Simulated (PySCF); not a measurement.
# Geometry relaxation of CH6AlNO2

CH6AlNO2, computed with PBE0-D3(BJ)/def2-SVP geometry optimisation, gas phase (PySCF 2.14.0).

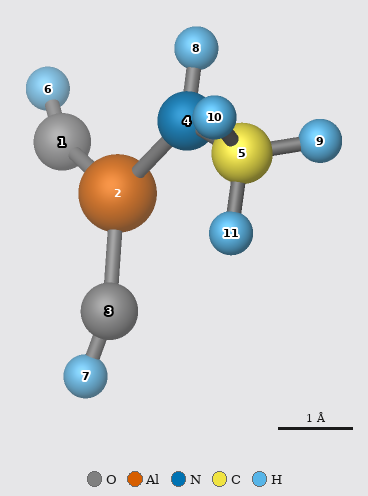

The structure as given in the input (ball-and-stick view, seen at a tilt; atoms are numbered from 1 in the order of the input). Sticks mark near contacts. Bond lengths as drawn: Al–N 1.78 Å, Al–O 1.64 Å, C–H 1.08 to 1.10 Å, C–N 1.47 Å, H–N 1.01 Å and H–O 0.95 to 0.96 Å.

### Input file
```
{"job": {"xc": "PBE0", "basis": "def2-SVP", "d3": "d3bj", "grid": 2, "kind": "geom", "shake": 0.01}, "charge": 0, "multiplicity": 1}
O      1.095139     2.195683     0.891299
Al     0.362310     0.731037     0.765197
O     -0.051575    -0.176711     2.070619
N      0.029249     0.031442    -0.835381
C     -0.622601    -1.252470    -1.152777
H      1.435717     3.031149     0.552764
H     -0.088236    -0.382805     2.999736
H      0.237997     0.552108    -1.674930
H     -1.557255    -1.111219    -1.678689
H      0.044022    -1.884043    -1.725871
H     -0.852081    -1.762672    -0.201668
```

The first line tells a small driver script what to run in PySCF; the rest is the geometry in Å.

Hardware: 1 CPU thread, shared host.

Launch command:
```bash
OMP_NUM_THREADS=1 python <driver script> task.json out
```

### The program's output
```
step   0  E = -488.82630262  max force = 0.035516
step   1  E = -488.83363111  max force = 0.007158
step   2  E = -488.83389991  max force = 0.002904
step   3  E = -488.83410820  max force = 0.004507
step   4  E = -488.83432008  max force = 0.003872
step   5  E = -488.83435708  max force = 0.001552
step   6  E = -488.83436660  max force = 0.000523
step   7  E = -488.83437011  max force = 0.000596
step   8  E = -488.83437663  max force = 0.000654
step   9  E = -488.83437798  max force = 0.000357
optimisation converged
```

### Trajectory as extended XYZ (Å, eV, eV/Å), 9 of the 10 frames kept, from step=0 to step=9
```
11
Properties=species:S:1:pos:R:3:forces:R:3 step=0 energy=-13301.64122
O     1.0951    2.1957    0.8913    0.8122   1.8263   0.0299
Al    0.3623    0.7310    0.7652   -0.1771  -0.4921  -1.2252
O    -0.0516   -0.1767    2.0706   -0.3686  -0.7828   0.9881
N     0.0293    0.0314   -0.8354   -0.4918  -0.6907   0.0982
C    -0.6226   -1.2525   -1.1528    0.7533   1.2635   1.3536
H     1.4357    3.0311    0.5528   -0.3358  -0.8105   0.2238
H    -0.0882   -0.3828    2.9997    0.0751   0.1999  -0.2377
H     0.2380    0.5521   -1.6749    0.0958   0.1533  -0.1247
H    -1.5573   -1.1112   -1.6787   -0.6432  -0.0181  -0.4874
H     0.0440   -1.8840   -1.7259    0.2674  -0.5812  -0.4685
H    -0.8521   -1.7627   -0.2017    0.0128  -0.0677  -0.1500
11
Properties=species:S:1:pos:R:3:forces:R:3 step=1 energy=-13301.84064
O     1.0987    2.2062    0.9884   -0.1232  -0.2952   0.3681
Al    0.3585    0.7061    0.7408    0.0729   0.0936  -0.0859
O    -0.0798   -0.2357    2.0705   -0.1136  -0.2379  -0.1078
N     0.0135    0.0151   -0.8485    0.0722   0.2258  -0.1313
C    -0.6166   -1.2494   -1.1244   -0.0842  -0.1445  -0.1220
H     1.3609    2.9377    0.4494    0.1155   0.3073  -0.3390
H     0.0574   -0.0980    3.0013    0.0603   0.1184   0.2052
H     0.2353    0.5326   -1.6947   -0.0104  -0.0608   0.0902
H    -1.5757   -1.1460   -1.6727    0.0650  -0.0131   0.0460
H     0.0236   -1.9324   -1.7198   -0.0403   0.0455   0.0514
H    -0.8432   -1.7649   -0.1801   -0.0140  -0.0392   0.0250
11
Properties=species:S:1:pos:R:3:forces:R:3 step=2 energy=-13301.84795
O     1.0944    2.2077    0.9900    0.0289   0.1014   0.1079
Al    0.3605    0.7042    0.7423    0.0252   0.0321  -0.0854
O    -0.0805   -0.2442    2.0713   -0.0526  -0.1493   0.0419
N     0.0163    0.0200   -0.8515   -0.0186   0.0296   0.0108
C    -0.6164   -1.2498   -1.1219   -0.0099  -0.0254  -0.0368
H     1.3560    2.9353    0.4306   -0.0211  -0.0721  -0.0563
H     0.0575   -0.0892    3.0034    0.0281   0.0817  -0.0018
H     0.2394    0.5355   -1.6957    0.0000  -0.0278  -0.0060
H    -1.5746   -1.1495   -1.6678    0.0107   0.0086   0.0110
H     0.0224   -1.9329   -1.7144    0.0018   0.0102   0.0112
H    -0.8423   -1.7656   -0.1761    0.0076   0.0111   0.0036
11
Properties=species:S:1:pos:R:3:forces:R:3 step=3 energy=-13301.85362
O     1.0860    2.2100    0.9944    0.0829   0.2318  -0.0115
Al    0.3604    0.7010    0.7466   -0.0226  -0.0406  -0.0578
O    -0.0757   -0.2478    2.0826   -0.0063  -0.0621   0.0750
N     0.0153    0.0191   -0.8492   -0.0485  -0.0544   0.0656
C    -0.6163   -1.2527   -1.1232    0.0311   0.0418   0.0600
H     1.3442    2.9183    0.4035   -0.0607  -0.1825   0.0601
H     0.0682   -0.0540    3.0091    0.0057   0.0428  -0.0934
H     0.2407    0.5308   -1.6933    0.0187   0.0224  -0.0538
H    -1.5724   -1.1512   -1.6692   -0.0284   0.0080  -0.0159
H     0.0251   -1.9325   -1.7136    0.0221  -0.0200  -0.0177
H    -0.8429   -1.7697   -0.1777    0.0060   0.0130  -0.0106
11
Properties=species:S:1:pos:R:3:forces:R:3 step=4 energy=-13301.85938
O     1.0681    2.2165    1.0016    0.0789   0.1991  -0.0879
Al    0.3569    0.6966    0.7485   -0.0470  -0.0780  -0.0020
O    -0.0671   -0.2570    2.0929    0.0399   0.0634   0.0395
N     0.0134    0.0213   -0.8499   -0.0515  -0.1011   0.0810
C    -0.6135   -1.2565   -1.1151    0.0589   0.0955   0.0730
H     1.3224    2.8771    0.3541   -0.0504  -0.1458   0.1140
H     0.0842    0.0109    3.0014   -0.0184  -0.0233  -0.0911
H     0.2430    0.5262   -1.6970    0.0083   0.0187  -0.0483
H    -1.5694   -1.1597   -1.6603   -0.0445  -0.0059  -0.0322
H     0.0322   -1.9358   -1.7000    0.0205  -0.0385  -0.0335
H    -0.8375   -1.7683   -0.1661    0.0053   0.0159  -0.0124
11
Properties=species:S:1:pos:R:3:forces:R:3 step=6 energy=-13301.86065
O     1.0655    2.2253    0.9942   -0.0139  -0.0191   0.0232
Al    0.3529    0.7017    0.7462    0.0023  -0.0009   0.0051
O    -0.0630   -0.2444    2.0962    0.0063   0.0154  -0.0151
N     0.0079    0.0165   -0.8467    0.0054   0.0113  -0.0078
C    -0.6113   -1.2623   -1.1083   -0.0032  -0.0092  -0.0124
H     1.3234    2.8668    0.3343    0.0121   0.0192  -0.0269
H     0.0871    0.0364    2.9991   -0.0044  -0.0044   0.0134
H     0.2359    0.5193   -1.6972   -0.0043  -0.0060   0.0092
H    -1.5691   -1.1732   -1.6558    0.0049  -0.0043   0.0032
H     0.0368   -1.9424   -1.6933   -0.0040   0.0004   0.0048
H    -0.8333   -1.7723   -0.1586   -0.0012  -0.0023   0.0032
11
Properties=species:S:1:pos:R:3:forces:R:3 step=7 energy=-13301.86074
O     1.0651    2.2294    0.9882   -0.0194  -0.0306   0.0241
Al    0.3522    0.7047    0.7449    0.0072   0.0076   0.0000
O    -0.0627   -0.2379    2.0969    0.0007   0.0052  -0.0117
N     0.0065    0.0148   -0.8457    0.0078   0.0162  -0.0134
C    -0.6104   -1.2655   -1.1052   -0.0087  -0.0184  -0.0152
H     1.3253    2.8665    0.3251    0.0136   0.0239  -0.0301
H     0.0857    0.0425    3.0000   -0.0020  -0.0007   0.0187
H     0.2328    0.5166   -1.6973   -0.0039  -0.0059   0.0090
H    -1.5688   -1.1795   -1.6525    0.0085  -0.0007   0.0064
H     0.0383   -1.9456   -1.6897   -0.0033   0.0051   0.0080
H    -0.8311   -1.7746   -0.1547   -0.0006  -0.0016   0.0041
11
Properties=species:S:1:pos:R:3:forces:R:3 step=8 energy=-13301.86092
O     1.0607    2.2468    0.9608   -0.0194  -0.0336   0.0023
Al    0.3492    0.7175    0.7370    0.0150   0.0249  -0.0095
O    -0.0623   -0.2108    2.0981   -0.0123  -0.0177   0.0068
N     0.0013    0.0083   -0.8449    0.0144   0.0260  -0.0070
C    -0.6058   -1.2794   -1.0887   -0.0173  -0.0317  -0.0175
H     1.3318    2.8634    0.2823    0.0084   0.0169  -0.0124
H     0.0784    0.0710    3.0018    0.0036   0.0068   0.0138
H     0.2198    0.5037   -1.7021   -0.0031  -0.0063   0.0017
H    -1.5669   -1.2079   -1.6336    0.0099   0.0052   0.0084
H     0.0458   -1.9610   -1.6684    0.0002   0.0091   0.0099
H    -0.8193   -1.7802   -0.1321    0.0005   0.0005   0.0035
11
Properties=species:S:1:pos:R:3:forces:R:3 step=9 energy=-13301.86096
O     1.0575    2.2542    0.9479   -0.0095  -0.0167  -0.0102
Al    0.3480    0.7228    0.7328    0.0098   0.0183  -0.0066
O    -0.0630   -0.1994    2.0982   -0.0115  -0.0163   0.0092
N     0.0001    0.0054   -0.8455    0.0089   0.0126   0.0005
C    -0.6037   -1.2858   -1.0809   -0.0095  -0.0163  -0.0073
H     1.3334    2.8632    0.2639    0.0022   0.0058   0.0030
H     0.0753    0.0839    3.0018    0.0043   0.0074   0.0034
H     0.2154    0.4969   -1.7058   -0.0017  -0.0042  -0.0022
H    -1.5655   -1.2200   -1.6245    0.0047   0.0036   0.0037
H     0.0494   -1.9686   -1.6571    0.0017   0.0044   0.0050
H    -0.8143   -1.7813   -0.1208    0.0007   0.0013   0.0015
```

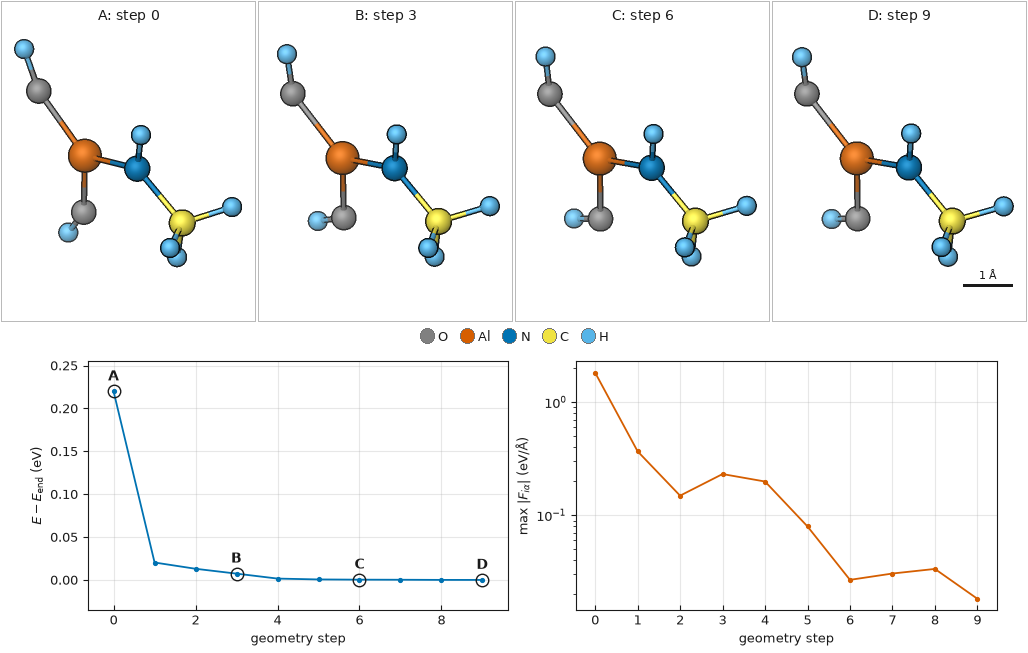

Frames of the relaxation (ball-and-stick view, seen at an oblique angle) above the curves, on which the letters mark them (steps are counted from 0).

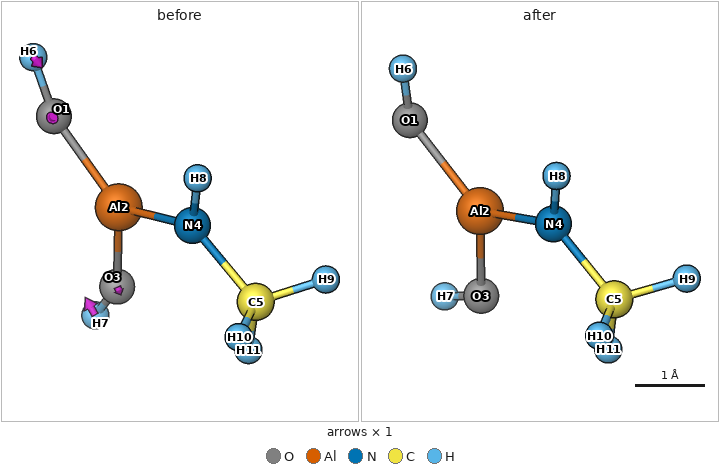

Before (left) and after (right) the relaxation, at one scale (ball-and-stick view, seen at an oblique angle). The pink arrows give the displacements, at true length. Over 9 geometry steps the energy falls by 0.220 eV. The largest force component goes from 1.8 to 0.018 eV/Å. H7 moves most after the best rigid fit: 0.32 Å. Largest moves by element: H 0.32 Å, O 0.20 Å, Al 0.06 Å, C 0.04 Å, N 0.03 Å. Distances before and after: Al2–O3 1.643 → 1.698 Å, N4–C5 1.474 → 1.445 Å, C5–H10 1.082 → 1.107 Å, Al2–N4 1.778 → 1.768 Å. Among the angles that change: Al2–O3–H7 154.7° → 124.3°, Al2–O1–H6 154.7° → 127.1°, O1–Al2–N4 120.2° → 124.1°. (Atoms are counted from 1 in the order of the input.)

### Results in brief

| quantity | value |
| --- | --- |
| outcome | converged |
| total energy | −488.834378 hartree |
| dipole moment | 1.70 D |
| point group | Cs |
| wall time | 46 s |
| peak memory | 0.59 GiB |

Hardware: one thread of Arm Neoverse V1. The machine was shared with other jobs.
